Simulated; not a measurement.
# The Bi2Te3 quintuple layer monolayer under a gate

How does the Bi2Te3 quintuple layer monolayer take up charge from its gate?

Calculated with an electronic-structure code; plane-wave DFT, PBE-D3(BJ), built-in PAW.

## Step 1: The structure

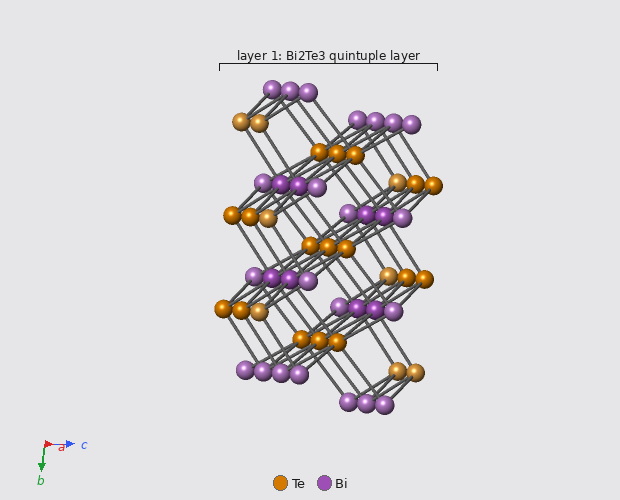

The cell as given, from the side, with the c axis across the page (tellurium orange, bismuth purple). 2×2×1 cells are drawn. Some periodic images of atoms are drawn too.

The cell holds 5 atoms: 3 Te and 2 Bi. Cell: a = 4.440 Å, b = 4.440 Å, c = 45.400 Å, α = 90.0°, β = 90.0°, γ = 120.0°. Vacuum lies along c.

## Step 2: Relaxation

The starting cell is a guess, so the in-plane lattice and the atoms are relaxed first, with the slab cut off from its images along the normal.

Contents of input.yaml:

```yaml
crystal:
  lattice:
    - [4.44, 0.0, 0.0]
    - [-2.22, 3.8451527928, 0.0]
    - [0.0, 0.0, 45.4000000022]
  atoms:
    - { symbol: Te, position: [0.3333333333, 0.6666666667, 0.4207048458] }
    - { symbol: Bi, position: [0.6666666667, 0.3333333333, 0.4570484581] }
    - { symbol: Te, position: [0.0, 0.0, 0.5] }
    - { symbol: Bi, position: [0.3333333333, 0.6666666667, 0.5429515419] }
    - { symbol: Te, position: [0.6666666667, 0.3333333333, 0.5792951542] }
  periodic: [true, true, false]
kpoints:
  mp_grid: { grid: [12, 12, 1] }
hamiltonian:
  xc: pbe
  dispersion: d3bj
scf:
  occupations: { method: fermi_dirac, width: 0.05 }
  convergence: { dr2_threshold: 1.0e-09 }
relax:
  f_tol: 0.004
  max_steps: 90
  cell: {}
output:
  write_potential: true
  write_density: true
  volumetric_format: npy
```

On the command line:

```console
$ dft run input.yaml --threads 4 --pin off --max-ram 16384MiB --backend cpu --events-out ev --progress --plain --runs-dir out
```

Numbers of over 12 decimals in the logs are rounded to 6 here.

What it wrote:

```text
Warning: relax.cell: scf.convergence.dr2_threshold = 1e-9 eV is looser than the 1.69010275792e-10 eV advised for a relaxation that steers and ends on the stress (1e-10 eV for each atom of the cell: 5, times the square of relax.cell.stress_2d_tol = 0.05 N/m over 17.2 Å (the atoms' height at the walk's start and 5 Å past either face), 2.907e-2 GPa, over a crystal's default 0.05). What an SCF threshold leaves in a stress goes as its square root, and in the free energy as the threshold itself, and one threshold admits the most on a small cell: [figures from the program's tests cut] Set scf.convergence.dr2_threshold to 1.69010275792e-10 eV or tighter. [rest of the remark cut]
Engine: dft, aarch64-unknown-linux-gnu
Pseudopotentials: kind: paw
Pseudopotential: Te, paw, valence charge 16, recommended cutoff 420 eV (normal), Te.paw
Pseudopotential: Bi, paw, valence charge 15, recommended cutoff 420 eV (normal), Bi.paw
Functional definition: PBE
  parameter kappa = 0.804
  parameter beta = 0.066725
  exchange = pbe_x(kappa = kappa, mu = beta*pi^2/3)
  correlation = pbe_c(beta = beta)
Crystal: 5 atoms, lattice volume = 775.091 Å³
Basis set: ecut = 420 eV, 15253 PW (Γ), exchange–correlation on 60×60×640 points (8 copies of the dense FFT grid, shifted against one another)
Bands: 47, of which v1, the nominal top of the filled ones, is band 39 counted from 1 (38 counted from 0)
Symmetry: 12 space group operations
Space group: P-3m1 (ITA 164), of the structure as read, at distance tolerance 9.2e-5 Å
k-points: 19 of 144
Non-local potential: Te, projectors of the file, l = 0: 2, l = 1: 2, l = 2: 2, l = 3: 2
Non-local potential: Bi, projectors of the file, l = 0: 2, l = 1: 2, l = 2: 2, l = 3: 2
PAW form: soft (Blöchl's): semilocal exchange-correlation on the pseudo side does not see the compensation charge
PAW one-centre angular grid: Te, 590 points (default); XC on 64 Gauss nodes
PAW one-centre angular grid: Bi, 590 points (default); XC on 64 Gauss nodes
Initial density: superposition of atomic densities (neutral atoms: chi_scale 0, normalization atom), corrected by the library's trained network
Initial wavefunctions: pseudopotential atomic-orbital guess
Functional: x = pbe(κ = 0.804, μ = 0.219515), c = pbe(β = 0.066725)
SCF iter   1: F=—  HF=-45735.836086 eV  |F-HF|=—  |Δ(HF+E_count)|=         —  Δρ=8.07e-4  dr2=6.33e-2  ethr=1.77e-3  ⟨swp⟩=20.0  Hψ=6012  notcnv=0  defer=3
preconditioner: auto → Resta (q_TF=auto, 1.861 Å⁻¹)  ε∞=1.7  [insulator: Δε(μ)=0.772 eV  Ē_g=8.364 eV  σ=0.050 eV  W_gap=1.00  n_scr=104 (ndim 8)  ℏωp=7.1 eV  f_vac=0.755  D(μ)=0.00/eV (n_scr^D=0)  ε∞_Penn≈1.7  vacuum switching on, ρ_ref=5.1e-3 e/Å³]
SCF iter   2: F=—  HF=-45735.855078 eV  |F-HF|=—  |Δ(HF+E_count)|=   1.90e-2  Δρ=1.51e-3  dr2=2.18e-1  ethr=8.11e-5  ⟨swp⟩=5.2  Hψ=2343  notcnv=0  defer=24
SCF iter   3: F=—  HF=-45735.832236 eV  |F-HF|=—  |Δ(HF+E_count)|=   2.28e-2  Δρ=2.09e-4  dr2=4.49e-4  ethr=8.11e-5  ⟨swp⟩=3.6  Hψ=1271  notcnv=0  defer=24
SCF iter   4: F=—  HF=-45735.833053 eV  |F-HF|=—  |Δ(HF+E_count)|=   8.16e-4  Δρ=1.02e-4  dr2=9.46e-5  ethr=5.76e-7  ⟨swp⟩=3.7  Hψ=1985  notcnv=0  defer=24
SCF iter   5: F=—  HF=-45735.833206 eV  |F-HF|=—  |Δ(HF+E_count)|=   1.54e-4  Δρ=4.18e-5  dr2=1.12e-5  ethr=1.21e-7  ⟨swp⟩=2.8  Hψ=1551  notcnv=0  defer=24
SCF iter   6: F=—  HF=-45735.833240 eV  |F-HF|=—  |Δ(HF+E_count)|=   3.35e-5  Δρ=8.57e-6  dr2=1.16e-6  ethr=1.44e-8  ⟨swp⟩=3.0  Hψ=1730  notcnv=0  defer=24
SCF iter   7: F=—  HF=-45735.833395 eV  |F-HF|=—  |Δ(HF+E_count)|=   1.55e-4  Δρ=2.51e-6  dr2=7.35e-8  ethr=1.49e-9  ⟨swp⟩=3.3  Hψ=1995  notcnv=0  defer=24
SCF iter   8: F=—  HF=-45735.833395 eV  |F-HF|=—  |Δ(HF+E_count)|=   1.36e-7  Δρ=7.86e-7  dr2=6.25e-9  ethr=9.43e-11  ⟨swp⟩=2.9  Hψ=1770  notcnv=0  defer=24
SCF iter   9: F=-45735.833395 eV  HF=-45735.833395 eV  |F-HF|=1.85e-9  |Δ(HF+E_count)|=   1.49e-8  Δρ=2.03e-7  dr2=4.08e-10  ethr=1.28e-12  ⟨swp⟩=12.8  Hψ=7242  notcnv=0
SCF 1 converged in 9 iterations: F = -45735.833395 eV  dr2 = 4.08e-10
  greatest PAW one-centre occupation: 0.998 electrons in one spin orbital (limit 2), on the Te atom at site 4 (counted from 0), in its partial waves of l = 2
relax step   1: F+E_penalty+E_count = -45735.83339470 eV  Δ(F+E_penalty+E_count) = +0.000e0 eV  max|allowed force component| = 2.955e-1 eV/Å  Δτ_max = 0.0000 Å  P = -0.192 N/m  Ω = 775.091 Å³  fix = [c, alpha, beta]  reactions: c +0.000 N/m  (9 SCF iters, accepted)
Crystal: 5 atoms, lattice volume = 762.653 Å³
Basis set: ecut = 420 eV, 15037 PW (Γ), exchange–correlation on 60×60×640 points (8 copies of the dense FFT grid, shifted against one another)
Initial density: handed on by an earlier stage of this run
Initial wavefunctions: those handed on with the density
iter 1 solved again at ethr=3.57e-5 eV; its pass at ethr=3.10e-3 eV (dr2=2.79e-2 eV) is discarded
SCF iter   1: F=—  HF=-45735.871264 eV  |F-HF|=—  |Δ(HF+E_count)|=         —  Δρ=2.23e-3  dr2=2.79e-2  ethr=3.57e-5  ⟨swp⟩=3.5  Hψ=6267  notcnv=0  defer=1
preconditioner: auto → Resta (q_TF=auto, 1.866 Å⁻¹)  ε∞=1.8  [insulator: Δε(μ)=1.019 eV  Ē_g=8.215 eV  σ=0.050 eV  W_gap=1.00  n_scr=104 (ndim 8)  ℏωp=7.1 eV  f_vac=0.746  D(μ)=0.00/eV (n_scr^D=0)  ε∞_Penn≈1.8  vacuum switching on, ρ_ref=4.9e-3 e/Å³]
SCF iter   2: F=—  HF=-45735.869975 eV  |F-HF|=—  |Δ(HF+E_count)|=   1.29e-3  Δρ=1.21e-3  dr2=1.35e-2  ethr=3.57e-5  ⟨swp⟩=2.8  Hψ=1473  notcnv=0
SCF iter   3: F=—  HF=-45735.874148 eV  |F-HF|=—  |Δ(HF+E_count)|=   4.17e-3  Δρ=7.29e-4  dr2=4.26e-2  ethr=1.73e-5  ⟨swp⟩=3.5  Hψ=1656  notcnv=0  defer=1  recentre
SCF iter   4: F=—  HF=-45735.870262 eV  |F-HF|=—  |Δ(HF+E_count)|=   3.89e-3  Δρ=2.25e-4  dr2=4.86e-4  ethr=1.73e-5  ⟨swp⟩=2.5  Hψ=1248  notcnv=0
SCF iter   5: F=—  HF=-45735.870374 eV  |F-HF|=—  |Δ(HF+E_count)|=   1.12e-4  Δρ=7.66e-5  dr2=3.63e-5  ethr=6.23e-7  ⟨swp⟩=2.9  Hψ=1653  notcnv=0
SCF iter   6: F=—  HF=-45735.870408 eV  |F-HF|=—  |Δ(HF+E_count)|=   3.38e-5  Δρ=1.56e-5  dr2=1.73e-6  ethr=4.65e-8  ⟨swp⟩=2.7  Hψ=1720  notcnv=0
SCF iter   7: F=—  HF=-45735.870563 eV  |F-HF|=—  |Δ(HF+E_count)|=   1.55e-4  Δρ=5.78e-6  dr2=1.39e-7  ethr=2.22e-9  ⟨swp⟩=3.7  Hψ=2004  notcnv=0
SCF iter   8: F=—  HF=-45735.870563 eV  |F-HF|=—  |Δ(HF+E_count)|=   2.07e-7  Δρ=8.89e-7  dr2=6.03e-9  ethr=1.79e-10  ⟨swp⟩=2.7  Hψ=1659  notcnv=0
SCF iter   9: F=-45735.870563 eV  HF=-45735.870563 eV  |F-HF|=3.35e-10  |Δ(HF+E_count)|=   8.39e-9  Δρ=1.98e-7  dr2=2.68e-10  ethr=1.28e-12  ⟨swp⟩=12.8  Hψ=7032  notcnv=0
SCF 2 converged in 9 iterations: F = -45735.870563 eV  dr2 = 2.68e-10
[...]
SCF iter   4: F=—  HF=-45735.886205 eV  |F-HF|=—  |Δ(HF+E_count)|=   2.28e-5  Δρ=5.81e-5  dr2=3.51e-5  ethr=5.16e-7  ⟨swp⟩=1.9  Hψ=1068  notcnv=0
SCF iter   5: F=—  HF=-45735.886246 eV  |F-HF|=—  |Δ(HF+E_count)|=   4.14e-5  Δρ=1.24e-5  dr2=1.13e-6  ethr=4.49e-8  ⟨swp⟩=2.4  Hψ=1283  notcnv=0
SCF iter   6: F=—  HF=-45735.886396 eV  |F-HF|=—  |Δ(HF+E_count)|=   1.50e-4  Δρ=2.37e-6  dr2=3.24e-8  ethr=1.45e-9  ⟨swp⟩=3.1  Hψ=1740  notcnv=0
SCF iter   7: F=—  HF=-45735.886396 eV  |F-HF|=—  |Δ(HF+E_count)|=   3.73e-8  Δρ=6.33e-7  dr2=3.57e-9  ethr=4.15e-11  ⟨swp⟩=3.1  Hψ=1842  notcnv=0
SCF iter   8: F=-45735.886396 eV  HF=-45735.886396 eV  |F-HF|=3.71e-10  |Δ(HF+E_count)|=   3.84e-9  Δρ=1.73e-7  dr2=2.71e-10  ethr=1.28e-12  ⟨swp⟩=11.9  Hψ=6774  notcnv=0
SCF 3 converged in 8 iterations: F = -45735.886396 eV  dr2 = 2.71e-10
relax step   3: F+E_penalty+E_count = -45735.88639585 eV  Δ(F+E_penalty+E_count) = -1.583e-2 eV  max|allowed force component| = 4.438e-2 eV/Å  Δτ_max = 0.0275 Å  P = -0.583 N/m  Ω = 755.479 Å³  energy of the carried Pulay correction = +7.677e-4 eV  fix = [c, alpha, beta]  reactions: c -0.000 N/m  (8 SCF iters, accepted)
[...]
relax step   4: F+E_penalty+E_count = -45735.89040007 eV  Δ(F+E_penalty+E_count) = -4.004e-3 eV  max|allowed force component| = 1.289e-2 eV/Å  Δτ_max = 0.0111 Å  P = -0.019 N/m  Ω = 746.436 Å³  energy of the carried Pulay correction = +1.128e-3 eV  fix = [c, alpha, beta]  reactions: c -0.000 N/m  (7 SCF iters, accepted)
[...]
relax step   5: F+E_penalty+E_count = -45735.89053849 eV  Δ(F+E_penalty+E_count) = -1.384e-4 eV  max|allowed force component| = 2.001e-3 eV/Å  Δτ_max = 0.0064 Å  P = +0.003 N/m  Ω = 745.225 Å³  energy of the carried Pulay correction = +1.177e-3 eV  fix = [c, alpha, beta]  reactions: c +0.000 N/m  (7 SCF iters, accepted)
Initial wavefunctions: pseudopotential atomic-orbital guess (no wavefunctions were taken with the density)
iter 1 solved again at ethr=2.38e-6 eV; its pass at ethr=3.10e-3 eV (dr2=1.86e-3 eV) is discarded
SCF iter   1: F=—  HF=-45735.889186 eV  |F-HF|=—  |Δ(HF+E_count)|=         —  Δρ=2.19e-5  dr2=6.44e-7  ethr=2.38e-6  ⟨swp⟩=5.0  Hψ=8623  notcnv=0
eigensolver tolerance schedule: the retry pair's looser diagonalisation over-reported the residual by 2881.34 of it (diagonalisation noise at an unbounded share of the residual, at the tolerance the schedule requests for it); recorded, not acted on — ethr = c·dr2/N_el stays at c = 1.0e-1
preconditioner: auto → Resta (q_TF=auto, 1.873 Å⁻¹)  ε∞=1.7  [insulator: Δε(μ)=1.069 eV  Ē_g=8.315 eV  σ=0.050 eV  W_gap=1.00  n_scr=104 (ndim 8)  ℏωp=7.2 eV  f_vac=0.747  D(μ)=0.00/eV (n_scr^D=0)  ε∞_Penn≈1.7  vacuum switching on, ρ_ref=5.0e-3 e/Å³]
SCF iter   2: F=—  HF=-45735.889374 eV  |F-HF|=—  |Δ(HF+E_count)|=   1.88e-4  Δρ=1.01e-5  dr2=1.31e-7  ethr=8.26e-10  ⟨swp⟩=5.5  Hψ=3048  notcnv=0
SCF iter   3: F=—  HF=-45735.889375 eV  |F-HF|=—  |Δ(HF+E_count)|=   2.27e-7  Δρ=2.25e-6  dr2=2.12e-8  ethr=1.69e-10  ⟨swp⟩=3.4  Hψ=1836  notcnv=0
SCF iter   4: F=—  HF=-45735.889375 eV  |F-HF|=—  |Δ(HF+E_count)|=   6.44e-9  Δρ=6.67e-7  dr2=6.73e-9  ethr=2.72e-11  ⟨swp⟩=3.7  Hψ=1790  notcnv=0
SCF iter   5: F=—  HF=-45735.889375 eV  |F-HF|=—  |Δ(HF+E_count)|=   2.20e-9  Δρ=4.45e-7  dr2=1.47e-8  ethr=8.63e-12  ⟨swp⟩=3.2  Hψ=1544  notcnv=0
SCF iter   6: F=—  HF=-45735.889375 eV  |F-HF|=—  |Δ(HF+E_count)|=   1.63e-9  Δρ=1.81e-7  dr2=1.34e-9  ethr=8.63e-12  ⟨swp⟩=1.4  Hψ=935  notcnv=0
SCF iter   7: F=-45735.889375 eV  HF=-45735.889375 eV  |F-HF|=3.64e-10  |Δ(HF+E_count)|=  1.75e-10  Δρ=4.64e-8  dr2=3.15e-11  ethr=1.28e-12  ⟨swp⟩=16.9  Hψ=7085  notcnv=0
SCF 6 converged in 7 iterations: F = -45735.889375 eV  dr2 = 3.15e-11
  greatest PAW one-centre occupation: 0.998 electrons in one spin orbital (limit 2), on the Te atom at site 2 (counted from 0), in its partial waves of l = 2
relax step   6: F+E_penalty+E_count = -45735.88937457 eV  Δ(F+E_penalty+E_count) = +1.164e-3 eV  max|allowed force component| = 2.098e-3 eV/Å  Δτ_max = 0.0000 Å  P = +0.002 N/m  Ω = 745.225 Å³  fix = [c, alpha, beta]  reactions: c +0.000 N/m  stress off target by 2.39e-3 N/m on what of the cell is left free  SCF on the basis re-selected at this cell (its energy is not comparable with the rows above)  (7 SCF iters)
basis re-selected at this cell: Δ(F+E_penalty+E_count) = +1.164e-3 eV, ΔP = -0.001 N/m vs the last step (what re-selecting the basis moved, of the pressure what is left beyond the Pulay correction that the steps carried, after the strain that the cell walked since its last selection, with what the two solves' SCF thresholds leave and, on support functions, any second-order correction that the steps lacked; it is no m [...]
WARN: The output density's exchange-correlation potential varies sharply where the density is thin. Do not read a vacuum level from v_tot or v_xc, or from such a field of the output density. On a cell that repeats whose density bears no net charge and no dipole along the vacuum's axis use v_es (v_loc + v_h of the components); under efield.dipole_correction with no amplitude use v_es + v_field, which holds any externa [...]
SCF converged after 7 iterations
Free energy (F): -45735.889375 eV
Harris-Foulkes:  -45735.889375 eV  (|F-HF|=3.64e-10)
Internal energy: -45735.889372 eV  (E = F + TS)
E sigma→0 (E₀):  -45735.889373 eV
Entropy (-TS):   -0.000002 eV (-0.000 meV/atom)
Fermi energy:    -4.774382 eV
--- Per-component energies (eV) ---
  E_band       = -2087.039463
  E_kinetic    = 1143.718387
  E_local      = -280162.039526  (includes V_loc(G=0)·N_el)
  E_nonlocal   = 192.042739
  E_hartree    = 139526.124767
  E_xc         = -675.987648
  E_vxc        = -601.127206  (∫ρ·V_xc dr)
  E_paw        = -35312.705443  (= ΣΔE_a)
  E_vpaw       = -1711.883053  (= ΣTr[D̂ρ^β])
  E_aug_tail   = -0.001417  (compensation charges beyond the density's cutoff)
  E_ewald      = 129554.740891
  E_disp       = -1.782122  (pairwise vdW)
  E_smearing   = -0.000002  (= −TS)
  E_closure    = 0.000000  (closes the sum)
  Σ components = -45735.889375   (vs F -45735.889375, Δ=0.00e0)
--- Forces (eV/Å), atoms counted from 1 ---
  atom   1  Te    -0.00000000     0.00000000    -0.00209762
  atom   2  Bi     0.00000000    -0.00000000     0.00093257
  atom   3  Te    -0.00000000    -0.00000000     0.00000000
  atom   4  Bi    -0.00000000     0.00000000    -0.00093257
  atom   5  Te     0.00000000    -0.00000000     0.00209762
  max |Σ_I F_I| component: 9.25e-18 eV/Å
--- 2D stress c σ (N/m, compression-positive) ---
        0.002394       0.000000      -0.000000
        0.000000       0.002394      -0.000000
       -0.000000      -0.000000       0.000000
  P = ½ c Tr σ = 0.0024 N/m
--- Band table (eV; the first three rows and the last of 19) ---
  k-point 0: bands = [... 35 lower, -6.1967, -5.8194, -5.6664, -5.6664, -4.3237, -3.7679, -3.7679, -2.9409, ... 4 higher]
  k-point 1: bands = [... 35 lower, -6.2495, -5.7494, -5.6281, -5.3976, -4.0998, -3.6738, -3.6568, -2.9672, ... 4 higher]
  k-point 2: bands = [... 35 lower, -6.5450, -5.7521, -5.6236, -5.4184, -3.8809, -3.4194, -3.3370, -2.5749, ... 4 higher]
  k-point 18: bands = [... 35 lower, -7.6760, -6.5466, -5.8307, -5.8307, -3.4650, -2.7946, -2.7946, -1.5100, ... 4 higher]
  the weakly bound empty levels are not read free of the cell's end (no_gap_told)
--- Relaxed structure (5 steps of the walk, 5 accepted, 1 SCFs on fresh bases) ---
  F+E_penalty+E_count = -45735.88937457 eV   max|allowed force component| = 2.098e-3 eV/Å   (the final SCF, on the basis selected at the relaxed cell)
  cell:  # Å, volume = 745.2253 Å³
    - [4.353620, 0.0, 0]
    - [-2.176810, 3.770346, 0]
    - [0, 0, 45.4000000022]
  atoms:
    - { symbol: Te, position: [0.333333, 0.666667, 0.416646] }
    - { symbol: Bi, position: [0.666667, 0.333333, 0.454921] }
    - { symbol: Te, position: [0, 0, 0.500000] }
    - { symbol: Bi, position: [0.333333, 0.666667, 0.545079] }
    - { symbol: Te, position: [0.666667, 0.333333, 0.583354] }
```

It took 69 s on 4 threads of Arm Neoverse V1, shared host; peak memory 1.6 GiB.

The steps of the relaxation:

```tsv
step	energy less that of the first step (eV)	largest force component (eV/Å)	volume (Å³)
1	0.0000	0.2955	775.09
2	-0.0372	0.2159	762.65
3	-0.0530	0.0444	755.48
4	-0.0570	0.0129	746.44
5	-0.0571	0.0020	745.23
6*	-0.0560	0.0021	745.23
```

Relaxation steps marked * repeat the geometry before them on a plane-wave basis chosen anew for their cell, so energy and pressure can jump there.

The run keeps the 12 symmetry operations that it works with, so distortions that break them were not tested.

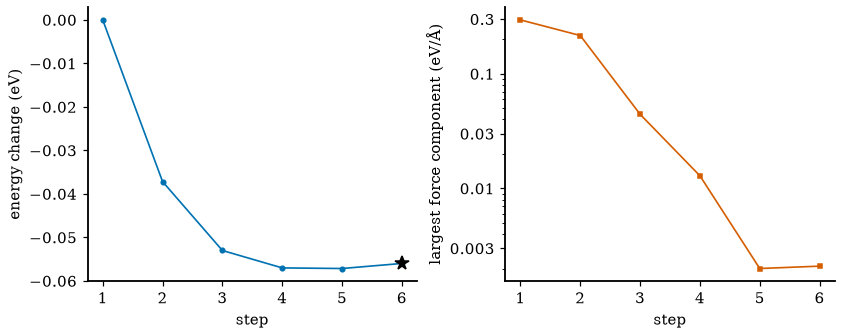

Energy and largest force along the relaxation. Stars mark steps on a basis chosen anew.

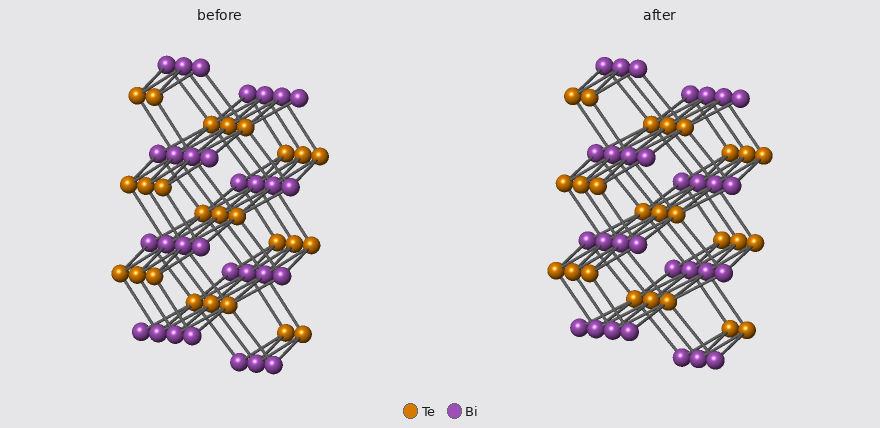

The structure before and after the relaxation, drawn at the same scale.

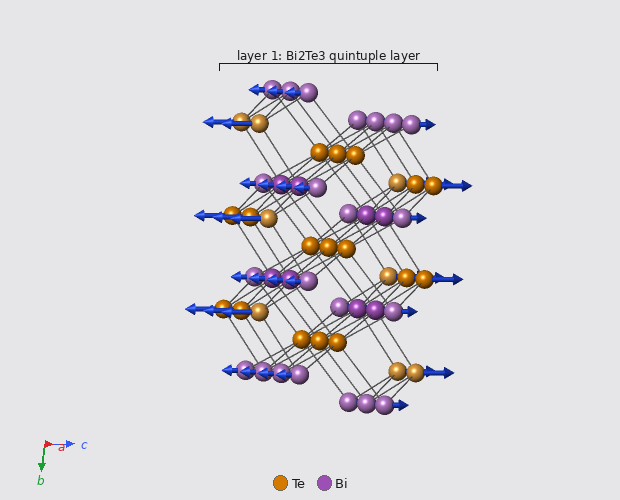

Displacements in the relaxation, exaggerated, measured against the changing cell; the longest in the cell stands for 0.18 Å. 2×2×1 cells are drawn. Some periodic images of atoms are drawn too.

```tsv
cell as run	before	after	change
a (Å)	4.440	4.354	-1.9 %
b (Å)	4.440	4.354	-1.9 %
```

The atoms that moved most (Å, along periodic axes as changes of fractional coordinates times the final cell, across vacuum about the mean position):

```tsv
atom	dx	dy	dz	length
Te1	0.000	0.000	-0.184	0.184
Te5	0.000	0.000	0.184	0.184
Bi2	0.000	0.000	-0.097	0.097
Bi4	0.000	0.000	0.097	0.097
```

The relaxed structure:

```xyz
5
Lattice="4.3536 0.0000 0.0000 -2.1768 3.7703 0.0000 0.0000 0.0000 45.4000" Properties=species:S:1:pos:R:3
Te    0.0000    2.5136   18.9157
Bi    2.1768    1.2568   20.6534
Te    0.0000    0.0000   22.7000
Bi    0.0000    2.5136   24.7466
Te    2.1768    1.2568   26.4843
```

The lattice constant a goes from 4.440 to 4.354 Å.

(Continued in part 2 of 4.)

[Logs are printed without paths, hosts, clocks, repeated set-up lines and the standing remarks that a program may print on its own settings, such as how far it seeks lower states.]

[Hosts, paths, dates, database ids (printed as entryN), source tags and the programs' standing remarks are cut or masked in the printed files.]

[Maps of the electrostatic potential energy from the program leave out the sawtooth potential of an applied field or a dipole correction, so their vacuum need not be flat; planar profiles and work functions include it.]
